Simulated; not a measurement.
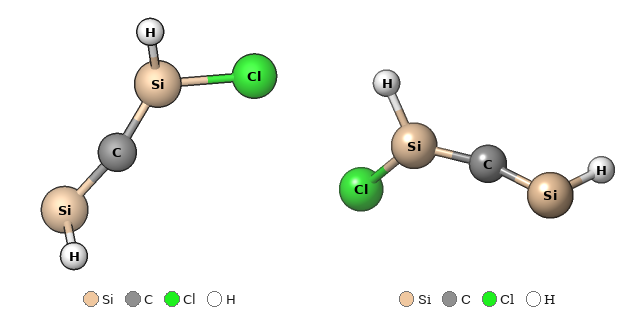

Figure made from data computed with an electronic-structure code.

The same structure drawn twice, from different directions.

The species has charge −1 and is a spin singlet.

Q: Count the atoms of each element.

A: CH2ClSi2(-), 6 atoms: 1 carbon, 2 hydrogen, 1 chlorine and 2 silicon.

Q: How many bonds of each kind are drawn?

A: 2 C–Si, 2 Si–H, 1 Cl–Si. Sticks follow a distance rule.

Cost: a run of the PBE0-D4/def2-TZVPD calculation behind this (6 atoms in its input) took 2.6 min of wall time on 2 threads of Arm Neoverse V2. The host was shared with other jobs. The program was a development build.
